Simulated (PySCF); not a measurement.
**C$_{3}$H$_{6}$OSi: density, localisation and related maps**

```xyz
11

C    -1.7983   -0.2040   -0.3082
Si   -0.1681    0.4249    0.4064
C     1.3805   -0.6563    0.3857
C     1.8308    0.1782   -0.5509
O     0.8498    1.1174   -0.7855
H    -1.6345   -0.8834   -1.1395
H    -2.4004    0.6250   -0.6673
H    -2.3704   -0.7278    0.4496
H    -0.2888    1.3676    1.5107
H     1.8660   -1.4969    0.8375
H     2.7389    0.2581   -1.1245
```

Geometry: GFN2-xTB.

Level of theory: PySCF 2.14.0, PBE0/pcSseg-1, SCF density, gas phase, non-relativistic.

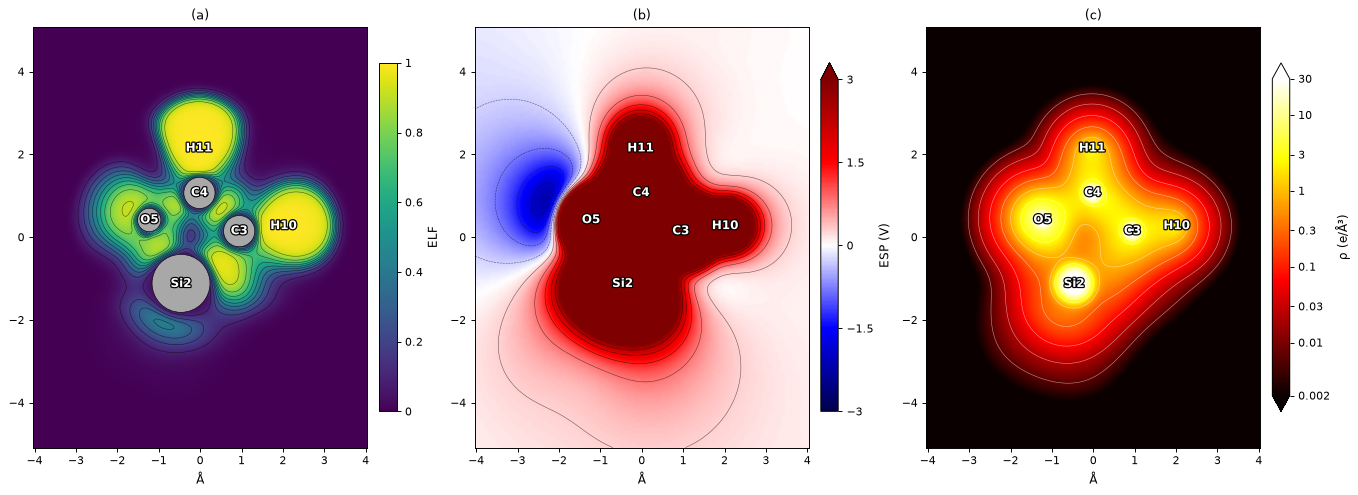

Figure 1. (a) electron localisation function; (b) electrostatic potential; (c) electron density on the plane of atoms Si2, O5 and C4. Grey discs cover the atomic cores in the ELF map.

Q: Interpret the plot.

A: The section cuts through Si, C, O and H sites. C–C (1.33 Å): the density is about 2.3 e/Å³ at the midpoint; the ELF peaks at about 0.90 between the atoms: a multiple bond. C–O (1.38 Å): the density is about 2.2 e/Å³ at the midpoint, with its minimum of 1.9 e/Å³ about 0.5 Å from C; the ELF peaks at about 0.90 between the atoms (a polar covalent bond). Si–O (1.71 Å): the density is about 1 e/Å³ at the midpoint; the ELF peaks at about 0.85 between the atoms; a shared but strongly polarised pair. C–Si (1.89 Å): ρ at the midpoint is about 0.87 e/Å³; the ELF peaks at about 0.90 between the atoms: a shared electron pair. C–H (1.07 Å): ρ at the midpoint is about 2 e/Å³; the ELF climbs to about 1 towards the hydrogen, as it does in any bond to H (a covalent bond by its length). The ELF also peaks beside O5, away from the bonds: lone-pair regions. In this plane, outside the dense part of the molecule, the potential is most negative (−2.2 V) near O5.

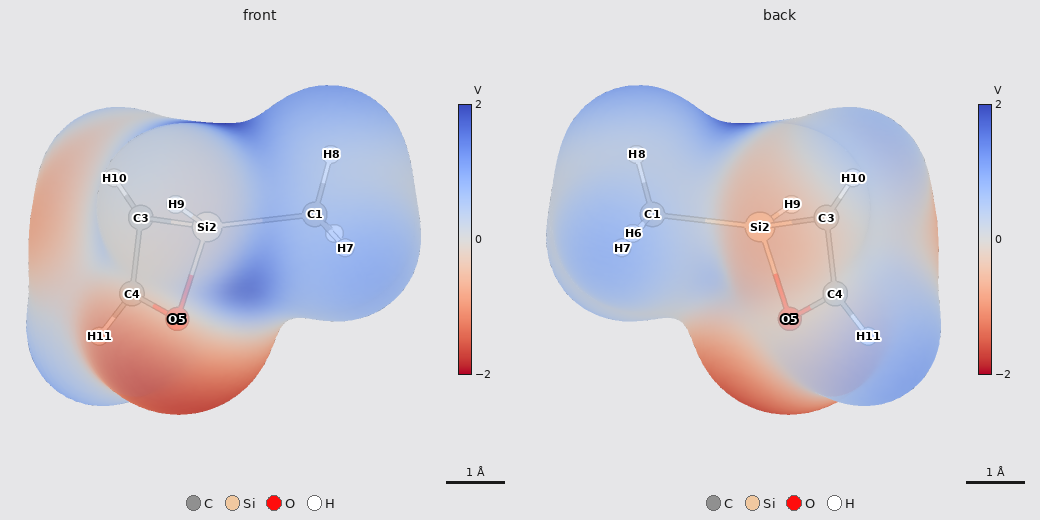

Figure 2. The molecular electrostatic potential painted on the density surface at 0.002 e/bohr³, seen from the front and from behind; red is negative and blue positive.

Q: Describe the electrostatic potential map.

A: The most negative region (about −1.6 V, or −37 kcal/mol for a unit charge) lies over O5, the most positive (about +1.9 V, or +44 kcal/mol for a unit charge) over Si2. O5 is a likely acceptor of a hydrogen bond.

Q: What dipole moment does the calculation give?

A: Its dipole moment is 1.56 D.

Cost: the PBE0/pcSseg-1 NMR shielding run behind this (11 atoms in its input) took 15 s (wall time) on one thread of Arm Neoverse V1, with a peak memory of 0.56 GiB. The host was shared with other jobs.
